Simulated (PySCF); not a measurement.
C4H13NO2Si2

| atom | x (Å) | y (Å) | z (Å) |
| --- | --- | --- | --- |
| C | -3.4392 | 0.5572 | 0.3881 |
| C | -2.8261 | -0.8096 | 0.2106 |
| O | -3.3444 | -1.8084 | 0.6445 |
| C | -1.5075 | -0.8461 | -0.5307 |
| C | -0.4350 | 0.0143 | 0.1379 |
| Si | 1.2514 | -0.1819 | -0.7114 |
| N | 1.8767 | -1.7216 | -0.2705 |
| O | 2.2680 | 0.9459 | -0.1493 |
| Si | 3.6220 | 1.6438 | 0.3886 |
| H | -3.2965 | 1.1696 | -0.4977 |
| H | -2.9532 | 1.0480 | 1.2299 |
| H | -4.4982 | 0.4614 | 0.6146 |
| H | -1.6719 | -0.4951 | -1.5521 |
| H | -1.1787 | -1.8855 | -0.5779 |
| H | -0.3592 | -0.2674 | 1.1890 |
| H | -0.7374 | 1.0604 | 0.1099 |
| H | 1.1533 | 0.1034 | -2.1493 |
| H | 1.3028 | -2.5419 | -0.3716 |
| H | 2.8366 | -1.9396 | -0.4817 |
| H | 4.4036 | 2.0200 | -0.7895 |
| H | 4.3541 | 0.6871 | 1.2172 |
| H | 3.1685 | 2.8054 | 1.1493 |

Geometry: GFN2-xTB.

These are results of PBE0/pcSseg-1, SCF density, gas phase, non-relativistic in PySCF 2.14.0, not measurements.

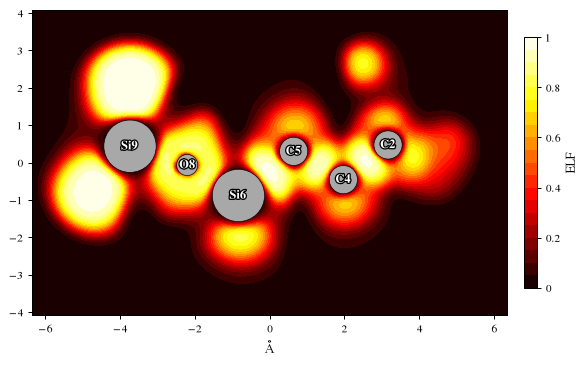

Figure 1. Electron localisation function on the plane of atoms C2, C4 and C5. Grey discs cover the atomic cores.

### Describe what can be read from this map.

The plane passes through C, Si and O nuclei. C–C (1.51 Å): the ELF peaks at about 0.95 between the atoms (a shared electron pair). Si–O (1.62 Å): the ELF peaks at about 0.85 between the atoms (a polar covalent bond). C–Si (1.90 Å): the ELF peaks at about 0.95 between the atoms; a shared electron pair.

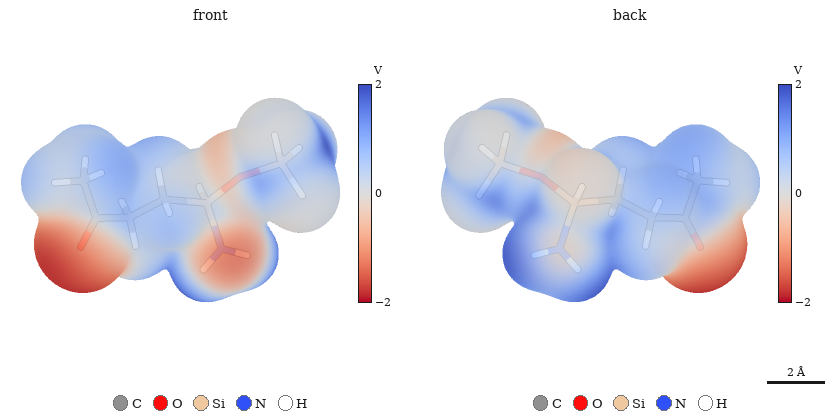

Figure 2. The molecular electrostatic potential painted on the density surface at 0.002 e/bohr³, seen from the front and from behind; the colour scale runs from red (negative) to blue (positive).

### Which sites attract a positive test charge, and which a negative one?

A positive charge is drawn to the negative regions and a negative charge to the positive ones. The most negative region (about −1.8 V) lies over O3, the most positive (about +1.7 V) over Si9, H18 and H19. O3 is a likely acceptor of a hydrogen bond.

### What dipole moment does the calculation give?

Its dipole moment is 2.57 D.

Cost: the PBE0/pcSseg-1 NMR shielding run behind this (22 atoms in its input) took 60 s on one thread of Arm Neoverse V2, with a peak memory of 1 GiB. The host was shared, so the time is rough.
